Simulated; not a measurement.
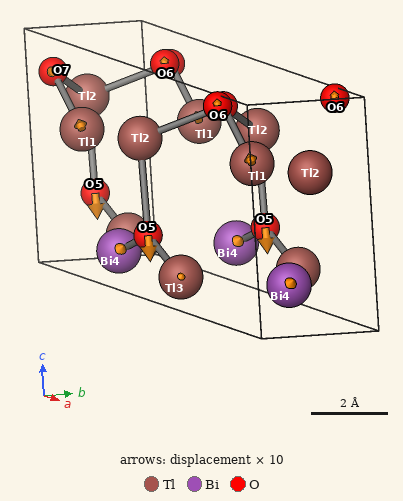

A relaxation of a crystal of Tl₃BiO₃ (built on the In3AsSe3-8 type type). The starting structure is drawn; orange arrows show the displacements (the part carried along by the change of the cell is left out), magnified 10 times.

A ball-and-stick model of the conventional cell (2 times the calculation's cell), seen slightly off an axis. Lengths and directions refer to the drawn axes.

Theory: DFT, r2SCAN+rVV10, plane waves, PAW. Settings: plane-wave cutoff 500 eV; k-point mesh 8 × 8 × 4; occupations fermi dirac; smearing width 0.03 eV; no spin polarisation; cell and atoms relaxed; force threshold 0.01 eV/Å; at most 120 steps.

**Atoms of which element are displaced furthest, and by how much?**

Oxygen: up to 0.073 Å, against 0.035 Å for thallium.

**What happened in the run?**

The atom that moves furthest relative to the cell is O5 (0.073 Å along −c). By element the largest moves are O 0.073 Å, Tl 0.035 Å, Bi 0.033 Å. The drawn cell changes as follows: a 14.661 → 14.822 Å (+1.1 %), b 3.407 → 3.386 Å (−0.6 %), c 6.224 → 6.230 Å (+0.1 %); the volume changes by +0.6 %. Some distances before and after: Tl2–O5 2.591 → 2.674 Å, Bi4–O5 2.032 → 2.014 Å, Tl2–O7 2.548 → 2.535 Å, Tl3–O5 2.312 → 2.300 Å. Among the angles between lasting bonds that change: Tl3–O5–Bi4 139.5° → 143.9°, O5–Tl3–O7 102.2° → 100.1°. The space group stays Cm (No. 8). After 8 accepted moves (9 points after the start) the energy has fallen by 9.0 meV per cell of the calculation. Largest force component: 0.19 eV/Å at the start, 0.004 eV/Å at the end. The pressure goes from −0.21 to 0.01 GPa. At 1 point the geometry stayed and the basis and grid were re-selected for the new cell (energy shift of 0.2 meV per cell of the calculation at most each time).

Run time: the r2SCAN+rVV10 relaxation behind this (7 atoms in its input) took 5.1 min on 4 threads of Arm Neoverse V2, with a peak memory of 1.2 GiB. The command was `dft run input.yaml --threads 4 --pin off --max-ram 4608MiB --backend cpu --events-out ev --progress --plain --runs-dir out`. The host was shared, so the time is rough. The program was a development build.
